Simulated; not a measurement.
# Ti₂CO₂ MXene bilayer: electron bands

Ti₂CO₂ MXene bilayer, with a = 3.013 Å in the plane. These bands were taken from an r²SCAN calculation by the program (a plane-wave cutoff of 500 eV and 18 × 18 × 1 k-points). Zero is the top of the valence band.

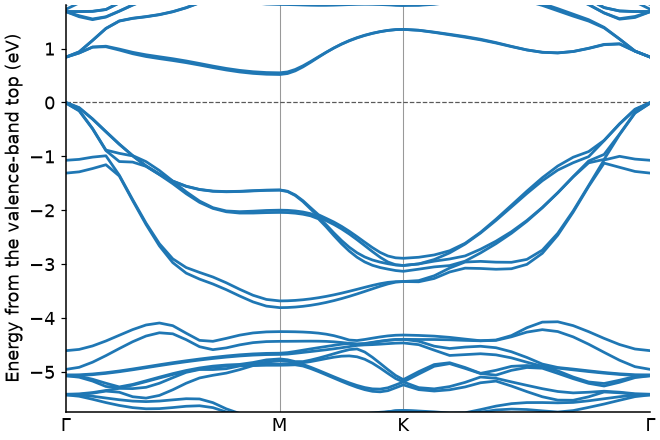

Along this path the valence-band top lies at Γ and the conduction-band bottom at M. The gap between them is 0.52 eV and indirect; the smallest vertical gap is 0.84 eV, at Γ. The uppermost set of filled bands, six in number, spans 3.8 eV on these lines.

The run (SCF, bands and DOS, r2SCAN-D4, Ti2CO2, 10 atoms, k-mesh 18×18×1, cutoff 500 eV) took 83 s on 4 threads of Arm Neoverse V1, shared host.
